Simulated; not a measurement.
# Ca3Al2Ge2: one candidate structure, part 2 of 3

Where does Ca3Al2Ge2 go from the start given, Ca3Al2Si2 type (Immm, No. 71)?

DFT PBE, scalar-relativistic, plane waves, PAW. The steps go on from the part before.

## (3) Relaxing cell and atoms

The input, input.yaml:

```yaml
crystal:
  lattice:
    - [-2.0933528557, 2.3947956669, 9.5456890218]
    - [2.0933528557, -2.3947956669, 9.5456890218]
    - [2.0933528557, 2.3947956669, -9.5456890218]
  atoms:
    - { symbol: Ca, position: [0.1858, 0.1858, 0.0] }
    - { symbol: Ca, position: [0.8142, 0.8142, 0.0] }
    - { symbol: Ca, position: [0.0, 0.5, 0.5] }
    - { symbol: Al, position: [0.3563, 0.3563, 0.0] }
    - { symbol: Al, position: [0.6437, 0.6437, 0.0] }
    - { symbol: Ge, position: [0.4323, 0.9323, 0.5] }
    - { symbol: Ge, position: [0.5677, 0.0677, 0.5] }
basis:
  ecutwfc: 420
kpoints:
  mp_grid: { grid: [12, 12, 12] }
hamiltonian:
  xc: pbe
scf:
  occupations: { method: gaussian, width: 0.1 }
output:
  forces: true
  stress: true
  eigenvalues: true
relax:
  adjacent_minimum: "off"
  f_tol: 0.01
  max_steps: 80
  cell: { stress_tol: 0.05 }
```

Launch:

```sh
$ dft run input.yaml --threads 1 --pin off --max-ram 2560MiB --backend cpu --events-out ev --progress --plain --runs-dir out
```

Output:

```text
Warning: RAYON_NUM_THREADS=1 ignored (pool sized by the plan → 1); use --threads N
basis.fft_grid_basis auto: the FFT boxes are laid along the combinations [[1, 0, 1], [0, 1, 1], [0, 0, 1]] of the cell's own vectors, 4.790, 4.187 and 10.062 Å long. The dense box has 36×30×72 points. Along the cell's own vectors, as sized, it would have 72×72×72, 4.80 times as many. Of the 8 symmetry operations that the crystal satisfies within crystal.symmetry.tolerance (time reversal apart; of a slab, those that keep its plane) the dense box along the cell's own vectors carries 8, and the one as laid loses 6 of those. basis.fft_grid_basis: typed keeps the cell's own vectors: state it where this run's energies or levels are differenced outside the engine with another run's, or held beside a run that keeps those vectors.
Engine: dft, x86_64-unknown-linux-gnu
Pseudopotentials: kind: paw
Pseudopotential: Ca, paw, valence charge 10, recommended cutoff 420 eV (normal), Ca.paw
Pseudopotential: Al, paw, valence charge 3, recommended cutoff 420 eV (normal), Al.paw
Pseudopotential: Ge, paw, valence charge 14, recommended cutoff 420 eV (normal), Ge.paw
Functional definition: PBE
  parameter kappa = 0.804
  parameter beta = 0.06672455060314922
  exchange = pbe_x(kappa = kappa, mu = beta*pi^2/3)
  correlation = pbe_c(beta = beta)
Crystal: 7 atoms, lattice volume = 191.416 Å³
Basis set: ecut = 420 eV, 3729 PW (Γ), FFT grids on a1+a3, a2+a3, a3, exchange–correlation on 72×60×144 points (8 copies of the dense FFT grid, shifted against one another)
Bands: 39, of which v1, the nominal top of the filled ones, is band 32 counted from 1 (31 counted from 0)
Symmetry: 8 space group operations
Space group: Immm (ITA 71), of the structure as read, at distance tolerance 5.8e-5 Å
k-points: 280 of 1728
Non-local potential: Ca, projectors of the file, l = 0: 3, l = 1: 2, l = 2: 2
Non-local potential: Al, projectors of the file, l = 0: 2, l = 1: 2, l = 2: 1
Non-local potential: Ge, projectors of the file, l = 0: 2, l = 1: 2, l = 2: 3, l = 3: 1
PAW form: soft (Blöchl's): semilocal exchange-correlation on the pseudo side does not see the compensation charge
PAW one-centre angular grid: Ca, 110 points (default); XC on 64 Gauss nodes
PAW one-centre angular grid: Al, 110 points (default); XC on 64 Gauss nodes
PAW one-centre angular grid: Ge, 590 points (default); XC on 64 Gauss nodes
Initial density: superposition of atomic densities (neutral atoms: chi_scale 0, normalization atom), corrected by the library's trained network
Initial wavefunctions: pseudopotential atomic-orbital guess
Functional: x = pbe(κ = 0.804, μ = 0.2195149727645171), c = pbe(β = 0.06672455060314922)
SCF iter   1: F=—  HF=-15118.308311 eV  |F-HF|=—  |Δ(HF+E_count)|=         —  Δρ=1.68e-3  dr2=8.51e-3  ethr=1.77e-3  ⟨swp⟩=10.8  Hψ=55220  notcnv=0
preconditioner: auto → Kerker (q_TF=auto, 2.273 Å⁻¹)  [metal: Δε(μ)=0.002 eV  Ē_g=5.333 eV  σ=0.100 eV  W_gap=0.01  n_scr=42 (ndim 8)  ℏωp=12.0 eV  f_vac=0.000  D(μ)=3.10/eV (n_scr^D=16)]
SCF iter   2: F=—  HF=-15118.309461 eV  |F-HF|=—  |Δ(HF+E_count)|=   1.15e-3  Δρ=1.10e-3  dr2=5.00e-3  ethr=1.33e-5  ⟨swp⟩=2.0  Hψ=15752  notcnv=0  defer=3
SCF iter   3: F=—  HF=-15118.308925 eV  |F-HF|=—  |Δ(HF+E_count)|=   5.36e-4  Δρ=2.86e-4  dr2=4.40e-4  ethr=7.82e-6  ⟨swp⟩=2.1  Hψ=11725  notcnv=0  defer=3
SCF iter   4: F=—  HF=-15118.308877 eV  |F-HF|=—  |Δ(HF+E_count)|=   4.88e-5  Δρ=1.42e-4  dr2=7.91e-5  ethr=6.87e-7  ⟨swp⟩=2.0  Hψ=18579  notcnv=0  defer=3
SCF iter   5: F=—  HF=-15118.308956 eV  |F-HF|=—  |Δ(HF+E_count)|=   7.97e-5  Δρ=5.05e-5  dr2=1.77e-5  ethr=1.24e-7  ⟨swp⟩=2.0  Hψ=18271  notcnv=0  defer=3
SCF iter   6: F=—  HF=-15118.308956 eV  |F-HF|=—  |Δ(HF+E_count)|=   6.77e-7  Δρ=1.65e-5  dr2=1.42e-6  ethr=2.77e-8  ⟨swp⟩=2.3  Hψ=14169  notcnv=0  defer=3
SCF iter   7: F=—  HF=-15118.308956 eV  |F-HF|=—  |Δ(HF+E_count)|=   5.13e-8  Δρ=5.38e-6  dr2=1.25e-7  ethr=2.22e-9  ⟨swp⟩=2.1  Hψ=12651  notcnv=0  defer=3
SCF iter   8: F=-15118.308956 eV  HF=-15118.308956 eV  |F-HF|=5.74e-9  |Δ(HF+E_count)|=   9.96e-9  Δρ=1.31e-6  dr2=1.07e-8  ethr=1.56e-10  ⟨swp⟩=10.6  Hψ=44976  notcnv=0
SCF 1 converged in 8 iterations: F = -15118.308956 eV  dr2 = 1.07e-8
relax step   1: F+E_penalty+E_count = -15118.30895567 eV  Δ(F+E_penalty+E_count) = +0.000e0 eV  max|allowed force component| = 2.052e-1 eV/Å  Δτ_max = 0.0000 Å  P = -2.203 GPa  Ω = 191.416 Å³  (8 SCF iters, dr2 threshold 1.00e-7 eV, accepted)
Crystal: 7 atoms, lattice volume = 182.196 Å³
Basis set: ecut = 420 eV, 3555 PW (Γ), FFT grids on a1+a3, a2+a3, a3, exchange–correlation on 72×60×144 points (8 copies of the dense FFT grid, shifted against one another)
Initial density: handed on by an earlier stage of this run
Initial wavefunctions: those handed on with the density
iter 1 solved again at ethr=6.88e-5 eV; its pass at ethr=3.10e-3 eV (dr2=4.40e-2 eV) is discarded
SCF iter   1: F=—  HF=-15118.499984 eV  |F-HF|=—  |Δ(HF+E_count)|=         —  Δρ=3.01e-3  dr2=4.57e-2  ethr=6.88e-5  ⟨swp⟩=2.0  Hψ=62307  notcnv=0
preconditioner: auto → Kerker (q_TF=auto, 2.292 Å⁻¹)  [metal: Δε(μ)=0.005 eV  Ē_g=5.439 eV  σ=0.100 eV  W_gap=0.03  n_scr=42 (ndim 8)  ℏωp=12.3 eV  f_vac=0.000  D(μ)=2.74/eV (n_scr^D=12)]
SCF iter   2: F=—  HF=-15118.492030 eV  |F-HF|=—  |Δ(HF+E_count)|=   7.95e-3  Δρ=1.88e-3  dr2=1.76e-2  ethr=6.88e-5  ⟨swp⟩=1.7  Hψ=11515  notcnv=0
SCF iter   3: F=—  HF=-15118.487934 eV  |F-HF|=—  |Δ(HF+E_count)|=   4.10e-3  Δρ=7.78e-4  dr2=1.89e-3  ethr=2.75e-5  ⟨swp⟩=2.0  Hψ=19049  notcnv=0
SCF iter   4: F=—  HF=-15118.487007 eV  |F-HF|=—  |Δ(HF+E_count)|=   9.27e-4  Δρ=3.09e-4  dr2=6.73e-4  ethr=2.96e-6  ⟨swp⟩=2.0  Hψ=19036  notcnv=0
SCF iter   5: F=—  HF=-15118.487005 eV  |F-HF|=—  |Δ(HF+E_count)|=   1.22e-6  Δρ=9.92e-5  dr2=5.87e-5  ethr=1.05e-6  ⟨swp⟩=1.8  Hψ=11368  notcnv=0
SCF iter   6: F=—  HF=-15118.486997 eV  |F-HF|=—  |Δ(HF+E_count)|=   8.83e-6  Δρ=2.64e-5  dr2=2.53e-6  ethr=9.18e-8  ⟨swp⟩=3.0  Hψ=19563  notcnv=0
SCF iter   7: F=-15118.486996 eV  HF=-15118.486996 eV  |F-HF|=1.03e-7  |Δ(HF+E_count)|=   3.69e-8  Δρ=7.80e-6  dr2=1.96e-7  ethr=1.09e-9  ⟨swp⟩=8.2  Hψ=48015  notcnv=0
the search or the solves at the SCF's close seem to have found levels that the self-consistency loop had missed (the run counts 3). By its estimate they hold under 1e-12 electrons; where the run keeps them, the occupations were computed again with them
SCF 2 converged in 7 iterations: F = -15118.486996 eV  dr2 = 1.96e-7
relax step   2: F+E_penalty+E_count = -15118.48699636 eV  Δ(F+E_penalty+E_count) = -1.780e-1 eV  max|allowed force component| = 5.543e-2 eV/Å  Δτ_max = 0.0529 Å  P = -0.653 GPa  Ω = 182.196 Å³  energy of the carried Pulay correction = +1.139e-3 eV  (7 SCF iters, dr2 threshold 7.00e-7 eV, accepted)
Crystal: 7 atoms, lattice volume = 178.116 Å³
Basis set: ecut = 420 eV, 3491 PW (Γ), FFT grids on a1+a3, a2+a3, a3, exchange–correlation on 72×60×144 points (8 copies of the dense FFT grid, shifted against one another)
iter 1 solved again at ethr=1.71e-5 eV; its pass at ethr=3.10e-3 eV (dr2=1.09e-2 eV) is discarded
SCF iter   1: F=—  HF=-15118.499881 eV  |F-HF|=—  |Δ(HF+E_count)|=         —  Δρ=1.23e-3  dr2=1.11e-2  ethr=1.71e-5  ⟨swp⟩=1.1  Hψ=62736  notcnv=0
preconditioner: auto → Kerker (q_TF=auto, 2.300 Å⁻¹)  [metal: Δε(μ)=0.003 eV  Ē_g=5.517 eV  σ=0.100 eV  W_gap=0.02  n_scr=42 (ndim 8)  ℏωp=12.4 eV  f_vac=0.000  D(μ)=2.75/eV (n_scr^D=12)]
SCF iter   2: F=—  HF=-15118.498159 eV  |F-HF|=—  |Δ(HF+E_count)|=   1.72e-3  Δρ=7.26e-4  dr2=3.65e-3  ethr=1.71e-5  ⟨swp⟩=1.7  Hψ=11276  notcnv=0
SCF iter   3: F=—  HF=-15118.497412 eV  |F-HF|=—  |Δ(HF+E_count)|=   7.46e-4  Δρ=3.12e-4  dr2=2.47e-4  ethr=5.70e-6  ⟨swp⟩=2.0  Hψ=19048  notcnv=0
SCF iter   4: F=—  HF=-15118.497378 eV  |F-HF|=—  |Δ(HF+E_count)|=   3.44e-5  Δρ=1.21e-4  dr2=6.44e-5  ethr=3.85e-7  ⟨swp⟩=2.0  Hψ=19044  notcnv=0
SCF iter   5: F=—  HF=-15118.497368 eV  |F-HF|=—  |Δ(HF+E_count)|=   9.84e-6  Δρ=3.75e-5  dr2=7.09e-6  ethr=1.01e-7  ⟨swp⟩=2.0  Hψ=13152  notcnv=0
SCF iter   6: F=-15118.497367 eV  HF=-15118.497367 eV  |F-HF|=1.79e-7  |Δ(HF+E_count)|=   1.09e-6  Δρ=9.25e-6  dr2=4.33e-7  ethr=1.09e-9  ⟨swp⟩=5.9  Hψ=50114  notcnv=0
SCF 3 converged in 6 iterations: F = -15118.497367 eV  dr2 = 4.33e-7
relax step   3: F+E_penalty+E_count = -15118.49736679 eV  Δ(F+E_penalty+E_count) = -1.037e-2 eV  max|allowed force component| = 3.608e-2 eV/Å  Δτ_max = 0.0081 Å  P = +0.212 GPa  Ω = 178.116 Å³  energy of the carried Pulay correction = +1.661e-3 eV  (6 SCF iters, dr2 threshold 7.00e-7 eV, accepted)
Crystal: 7 atoms, lattice volume = 179.093 Å³
Basis set: ecut = 420 eV, 3507 PW (Γ), FFT grids on a1+a3, a2+a3, a3, exchange–correlation on 72×60×144 points (8 copies of the dense FFT grid, shifted against one another)
iter 1 solved again at ethr=2.43e-6 eV; its pass at ethr=3.10e-3 eV (dr2=1.56e-3 eV) is discarded
SCF iter   1: F=—  HF=-15118.498381 eV  |F-HF|=—  |Δ(HF+E_count)|=         —  Δρ=3.53e-4  dr2=1.56e-3  ethr=2.43e-6  ⟨swp⟩=2.0  Hψ=55397  notcnv=0
preconditioner: auto → Kerker (q_TF=auto, 2.298 Å⁻¹)  [metal: Δε(μ)=0.011 eV  Ē_g=5.536 eV  σ=0.100 eV  W_gap=0.06  n_scr=42 (ndim 8)  ℏωp=12.4 eV  f_vac=0.000  D(μ)=2.70/eV (n_scr^D=12)]
SCF iter   2: F=—  HF=-15118.498229 eV  |F-HF|=—  |Δ(HF+E_count)|=   1.52e-4  Δρ=2.00e-4  dr2=5.50e-4  ethr=2.43e-6  ⟨swp⟩=1.3  Hψ=11012  notcnv=0
SCF iter   3: F=—  HF=-15118.498162 eV  |F-HF|=—  |Δ(HF+E_count)|=   6.73e-5  Δρ=1.09e-4  dr2=6.24e-5  ethr=8.60e-7  ⟨swp⟩=2.0  Hψ=18970  notcnv=0
SCF iter   4: F=—  HF=-15118.498237 eV  |F-HF|=—  |Δ(HF+E_count)|=   7.49e-5  Δρ=3.32e-5  dr2=7.22e-6  ethr=9.76e-8  ⟨swp⟩=2.0  Hψ=19033  notcnv=0
SCF iter   5: F=—  HF=-15118.498236 eV  |F-HF|=—  |Δ(HF+E_count)|=   8.73e-7  Δρ=1.42e-5  dr2=5.95e-7  ethr=1.13e-8  ⟨swp⟩=2.0  Hψ=19060  notcnv=0
SCF iter   6: F=-15118.498236 eV  HF=-15118.498236 eV  |F-HF|=1.42e-8  |Δ(HF+E_count)|=   1.87e-7  Δρ=2.57e-6  dr2=3.32e-8  ethr=2.79e-10  ⟨swp⟩=7.3  Hψ=47991  notcnv=0
SCF 4 converged in 6 iterations: F = -15118.498236 eV  dr2 = 3.32e-8
relax step   4: F+E_penalty+E_count = -15118.49823560 eV  Δ(F+E_penalty+E_count) = -8.688e-4 eV  max|allowed force component| = 5.459e-3 eV/Å  Δτ_max = 0.0088 Å  P = -0.016 GPa  Ω = 179.093 Å³  energy of the carried Pulay correction = +1.535e-3 eV  (6 SCF iters, dr2 threshold 1.79e-7 eV, accepted)
Basis set: ecut = 420 eV, 3507 PW (Γ), FFT grids on a1+a3, a2+a3, a3, exchange–correlation on 60×60×144 points (8 copies of the dense FFT grid, shifted against one another)
Initial wavefunctions: pseudopotential atomic-orbital guess (no wavefunctions were taken with the density)
iter 1 solved again at ethr=2.71e-7 eV; its pass at ethr=3.10e-3 eV (dr2=1.73e-4 eV) is discarded
SCF iter   1: F=—  HF=-15118.496604 eV  |F-HF|=—  |Δ(HF+E_count)|=         —  Δρ=1.93e-4  dr2=2.01e-6  ethr=2.71e-7  ⟨swp⟩=3.0  Hψ=80995  notcnv=0
preconditioner: auto → Kerker (q_TF=auto, 2.298 Å⁻¹)  [metal: Δε(μ)=0.010 eV  Ē_g=5.529 eV  σ=0.100 eV  W_gap=0.06  n_scr=42 (ndim 8)  ℏωp=12.4 eV  f_vac=0.000  D(μ)=2.71/eV (n_scr^D=12)]
SCF iter   2: F=—  HF=-15118.496991 eV  |F-HF|=—  |Δ(HF+E_count)|=   3.87e-4  Δρ=9.90e-5  dr2=7.73e-7  ethr=3.14e-9  ⟨swp⟩=2.0  Hψ=18983  notcnv=0
SCF iter   3: F=—  HF=-15118.497093 eV  |F-HF|=—  |Δ(HF+E_count)|=   1.03e-4  Δρ=2.24e-5  dr2=4.65e-8  ethr=1.21e-9  ⟨swp⟩=2.7  Hψ=18710  notcnv=0
SCF iter   4: F=—  HF=-15118.497099 eV  |F-HF|=—  |Δ(HF+E_count)|=   5.35e-6  Δρ=2.64e-6  dr2=5.10e-9  ethr=7.26e-11  ⟨swp⟩=2.0  Hψ=19014  notcnv=0
SCF iter   5: F=—  HF=-15118.497099 eV  |F-HF|=—  |Δ(HF+E_count)|=   5.60e-8  Δρ=3.40e-7  dr2=8.22e-10  ethr=7.96e-12  ⟨swp⟩=2.0  Hψ=18855  notcnv=0
SCF iter   6: F=—  HF=-15118.497099 eV  |F-HF|=—  |Δ(HF+E_count)|=  7.28e-12  Δρ=1.18e-7  dr2=9.18e-11  ethr=1.28e-12  ⟨swp⟩=2.0  Hψ=12020  notcnv=0
SCF iter   7: F=-15118.497099 eV  HF=-15118.497099 eV  |F-HF|=1.82e-12  |Δ(HF+E_count)|=  1.09e-11  Δρ=2.43e-8  dr2=2.39e-12  ethr=1.00e-12  ⟨swp⟩=5.9  Hψ=39245  notcnv=0
SCF 5 converged in 7 iterations: F = -15118.497099 eV  dr2 = 2.39e-12
relax step   5: F+E_penalty+E_count = -15118.49709868 eV  Δ(F+E_penalty+E_count) = +1.137e-3 eV  max|allowed force component| = 5.517e-3 eV/Å  Δτ_max = 0.0000 Å  P = -0.021 GPa  Ω = 179.093 Å³  stress off target by 4.49e-2 GPa  SCF on the basis re-selected at this cell (its energy is not comparable with the rows above)  (7 SCF iters)
basis re-selected at this cell: Δ(F+E_penalty+E_count) = +1.137e-3 eV, ΔP = -0.005 GPa vs the last step (what re-selecting the basis moved, of the pressure what is left beyond the Pulay correction that the steps carried, after the strain that the cell walked since its last selection, with what the two solves' SCF thresholds leave and, on support functions, any second-order correction that the steps lacked; it is no measure of the basis error at this ecutwfc). The dense FFT grid was sized anew with the basis: this SCF ran on 30×30×72 points, the steps before it on 36×30×72, so part of this shift can come from that change (see relax.cell in the input reference). This SCF's stress stands 4.49e-2 GPa from its target on what of the cell is left free (relax.cell.stress_tol is 5.00e-2 GPa) and its largest allowed force component is 5.52e-3 eV/Å (relax.f_tol is 1.00e-2 eV/Å): within both
SCF converged after 7 iterations
Free energy (F): -15118.497099 eV
Harris-Foulkes:  -15118.497099 eV  (|F-HF|=1.82e-12)
Internal energy: -15118.483535 eV  (E = F + TS)
E sigma→0 (E₀):  -15118.490317 eV
Entropy (-TS):   -0.013564 eV (-1.938 meV/atom)
Fermi energy:    7.110535 eV
--- Per-component energies (eV) ---
  E_band       = -752.201076
  E_kinetic    = 1098.678475
  E_local      = -8373.358790  (includes V_loc(G=0)·N_el)
  E_nonlocal   = 1048.348005
  E_hartree    = 3499.315199
  E_xc         = -640.628071
  E_vxc        = -698.467183  (∫ρ·V_xc dr)
  E_paw        = -7549.046717  (= ΣΔE_a)
  E_vpaw       = -826.032520  (= ΣTr[D̂ρ^β])
  E_aug_tail   = 0.000600  (compensation charges beyond the density's cutoff)
  E_ewald      = -4201.792237
  E_smearing   = -0.013564  (= −TS)
  E_closure    = 0.000000  (closes the sum)
  Σ components = -15118.497099   (vs F -15118.497099, Δ=0.00e0)
--- Forces (eV/Å), atoms counted from 1 ---
  atom   1  Ca     0.00000000     0.00000000     0.00146857
  atom   2  Ca     0.00000000     0.00000000    -0.00146857
  atom   3  Ca     0.00000000     0.00000000     0.00000000
  atom   4  Al     0.00000000     0.00000000    -0.00551704
  atom   5  Al     0.00000000     0.00000000     0.00551704
  atom   6  Ge     0.00000000     0.00000000    -0.00140760
  atom   7  Ge     0.00000000     0.00000000     0.00140760
  max |Σ_I F_I| component: 2.17e-18 eV/Å
--- Stress (GPa, compression-positive) ---
       -0.044904       0.000000       0.000000
        0.000000      -0.016067       0.000000
        0.000000       0.000000      -0.003240
  P = ⅓ Tr σ = -0.0214 GPa (-0.214 kbar)
--- Band table (eV; the first three rows and the last of 280) ---
  k-point 0: bands = ["-34.2244", "-34.0828", "-34.0747", "-17.2211", "-17.1547", "-17.1376", "-17.0794", "-17.0789", "-17.0703", "-17.0676", "-17.0619", "-17.0581", "-17.0267", "-15.2562", "-15.2216", "-15.2144", "-15.1400", "-15.1177", "-15.1049", "-15.0955", "-15.0682", "-15.0653", "-3.1812", "-1.4859", "1.5052", "4.2710", "5.3360", "5.3429", "5.5642", "6.0919", "6.2399", "6.9654", "7.2280", "7.7679", "9.2733", "9.7001", "9.7962", "9.8274", "9.9337"]
  k-point 1: bands = ["-34.2242", "-34.0824", "-34.0748", "-17.2211", "-17.1547", "-17.1375", "-17.0795", "-17.0786", "-17.0700", "-17.0679", "-17.0619", "-17.0582", "-17.0266", "-15.2575", "-15.2212", "-15.2170", "-15.1411", "-15.1194", "-15.1044", "-15.0978", "-15.0680", "-15.0673", "-3.1162", "-1.4251", "1.5823", "4.1916", "4.8178", "5.1485", "5.5262", "5.8553", "6.0708", "7.5252", "7.5378", "8.0774", "8.9433", "9.1040", "9.3601", "9.6003", "9.9855"]
  k-point 2: bands = ["-34.2238", "-34.0812", "-34.0751", "-17.2210", "-17.1549", "-17.1374", "-17.0797", "-17.0778", "-17.0692", "-17.0687", "-17.0619", "-17.0585", "-17.0262", "-15.2609", "-15.2238", "-15.2198", "-15.1439", "-15.1254", "-15.1029", "-15.1020", "-15.0746", "-15.0666", "-2.9378", "-1.2484", "1.7684", "3.8587", "4.0730", "4.7369", "5.5472", "5.6581", "5.7509", "7.7506", "7.7605", "8.2079", "8.3186", "9.2379", "9.4829", "9.5496", "9.9108"]
  k-point 279: bands = ["-34.2244", "-34.0829", "-34.0747", "-17.2211", "-17.1547", "-17.1377", "-17.0794", "-17.0789", "-17.0704", "-17.0676", "-17.0618", "-17.0581", "-17.0267", "-15.2563", "-15.2234", "-15.2145", "-15.1398", "-15.1103", "-15.1050", "-15.0950", "-15.0738", "-15.0657", "-3.1573", "-1.5789", "2.0406", "3.1182", "5.3570", "5.5932", "6.0649", "6.1893", "6.2953", "6.9658", "7.6791", "7.6893", "8.6810", "9.1612", "9.4448", "9.8273", "10.0482"]
--- Relaxed structure (4 steps of the walk, 4 accepted, 1 SCFs on fresh bases) ---
  F+E_penalty+E_count = -15118.49709868 eV   max|allowed force component| = 5.517e-3 eV/Å   (the final SCF, on the basis selected at the relaxed cell)
  cell:  # Å, volume = 179.0931 Å³
    - [-2.1158975599966054, 2.241119586792961, 9.44189494435093]
    - [2.1158975599966054, -2.241119586792961, 9.44189494435093]
    - [2.1158975599966054, 2.241119586792961, -9.44189494435093]
  atoms:
    - { symbol: Ca, position: [0.18433718302490268, 0.18433718302490268, -5.2058542620592434e-36] }
    - { symbol: Ca, position: [0.8156628169750973, 0.8156628169750973, -1.4360977274646192e-36] }
    - { symbol: Ca, position: [3.326280059914826e-20, 0.49999999999999994, 0.49999999999999994] }
    - { symbol: Al, position: [0.35961805510658873, 0.35961805510658873, -1.7951221593307732e-37] }
    - { symbol: Al, position: [0.6403819448934113, 0.6403819448934113, 1.992585596857159e-35] }
    - { symbol: Ge, position: [0.4334880968569397, 0.9334880968569397, 0.49999999999999994] }
    - { symbol: Ge, position: [0.5665119031430601, 0.06651190314306021, 0.49999999999999994] }
```

Wall time 5.4 min (1 thread of INTEL XEON PLATINUM 8581C at 2.10GHz (Emerald Rapids), shared host); peak memory 1.5 GiB.

Step by step:

```
step  energy from step 1 (eV/cell)  largest force component (eV/Å)  pressure (GPa)  volume (Å³)
   1                        0.0000                          0.2052           -2.20       191.42
   2                       -0.1780                          0.0554           -0.65       182.20
   3                       -0.1884                          0.0361            0.21       178.12
   4                       -0.1893                          0.0055           -0.02       179.09
   5                       -0.1881                          0.0055           -0.02       179.09
```

Step 1 is the start. Step 5 repeats the geometry before it on a plane-wave basis chosen anew for that cell, so its energy need not be comparable with the rows above.

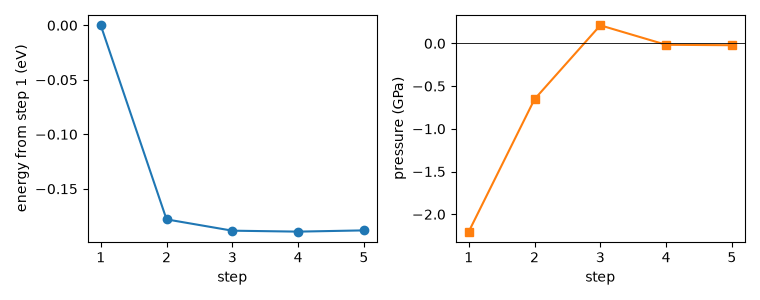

Energy and pressure along the relaxation.

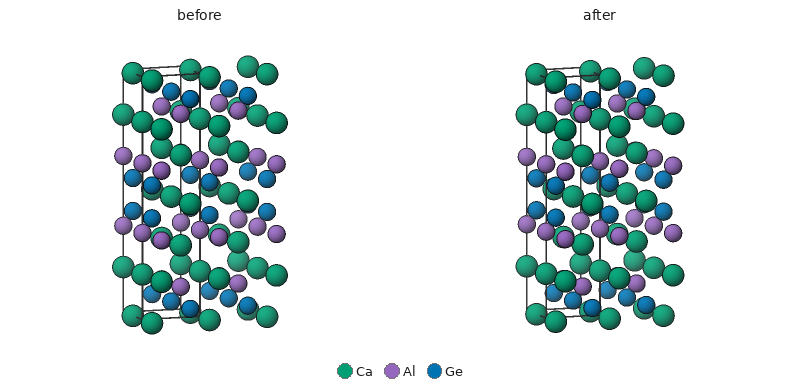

The structure before (left) and after (right) the relaxation, drawn at the same scale.

Lengths and angles in the start's conventional setting:

|  | before | after | change |
| --- | --- | --- | --- |
| a (Å) | 4.187 | 4.232 | +1.1 % |
| b (Å) | 4.790 | 4.482 | -6.4 % |
| c (Å) | 19.091 | 18.884 | -1.1 % |
| volume (Å³/atom) | 27.35 | 25.58 | -6.4 % |
| shortest distance (Å) | 2.547 | 2.512 | -1.4 % |
| space group (0.01 Å) | Immm | Immm | same |

The run keeps the 8 symmetry operations of the start, so it could not have lowered the symmetry.

(Part 2 of 3 ends here.)
